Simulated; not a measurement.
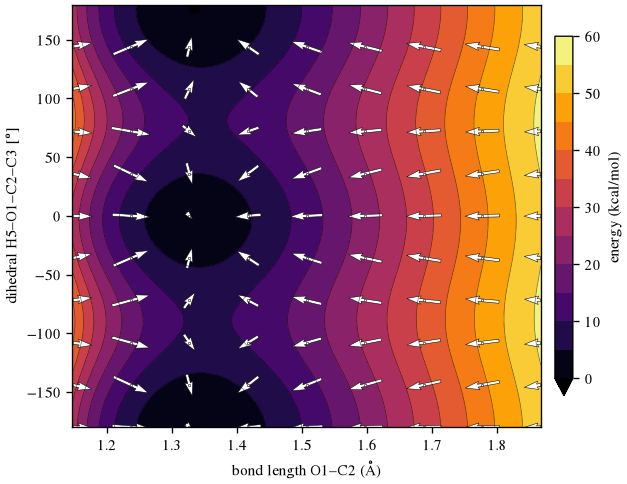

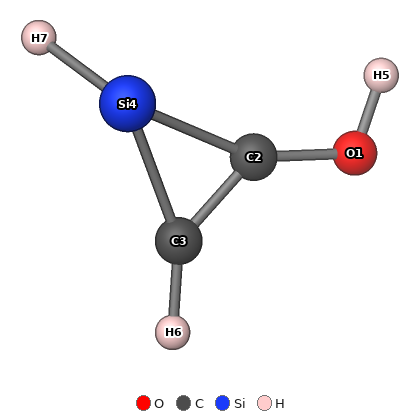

Energy landscape of C2H3OSi, spin multiplicity 2. 
- The first coordinate is: bond length O1–C2; the second: dihedral H5–O1–C2–C3.
- Nothing is relaxed (all other coordinates rigid).
- Grid: 9 × 10 points.
- Points are written as (first, second).
- All energies are given in kcal/mol relative to the lowest grid point.
- All numbers below come from UKS r2SCAN-D4/def2-SVP.

Drawn: filled contours, dots at the grid points, arrows along the force (downhill), their lengths compressed. Between grid points the surface is interpolated. The second picture is the structure at the lowest point.

Q: Describe this landscape.

A: The lowest grid point is at (1.327 Å, −180°). A higher local minimum lies near (1.327 Å, 0°) (1.6 kcal/mol above the lowest at that grid point). The highest grid point, (1.867 Å, 72°), lies 56.1 kcal/mol above the lowest. On the interpolated surface the easiest way out of the lowest well to the well at (1.327 Å, 0°) passes a barrier of about 9.6 kcal/mol. Round the minimum the two coordinates are nearly uncoupled.

The values on the grid:

```csv
"dihedral H5–O1–C2–C3 ↓, bond length O1–C2 →",1.147,1.237,1.327,1.417,1.507,1.597,1.687,1.777,1.867
144,31.0,8.8,2.4,5.0,12.4,22.2,32.9,43.6,53.9
108,39.2,15.7,8.1,9.7,16.3,25.4,35.5,45.7,55.5
72,41.5,17.6,9.7,11.1,17.5,26.4,36.3,46.4,56.1
36,34.3,11.8,5.1,7.4,14.6,24.2,34.6,45.1,55.1
0,28.8,7.4,1.6,4.6,12.4,22.4,33.2,44.0,54.3
−36,32.6,10.4,4.0,6.5,13.9,23.6,34.1,44.7,54.8
−72,40.3,16.6,8.9,10.4,17.0,26.0,36.0,46.1,55.9
−108,40.3,16.6,8.8,10.3,16.8,25.8,35.8,46.0,55.8
−144,32.8,10.2,3.5,5.9,13.2,22.9,33.4,44.0,54.2
−180,27.7,6.0,0.0,3.0,10.8,20.9,31.8,42.7,53.2
```

Each point was launched as `dft run input.yaml --threads 1 --pin off --max-ram 2560MiB --backend cpu --events-out ev --progress --plain --runs-dir out`. Time for the 90 points that were run: 9.7 min on 1 thread of Arm Neoverse V2, with other jobs on the host.
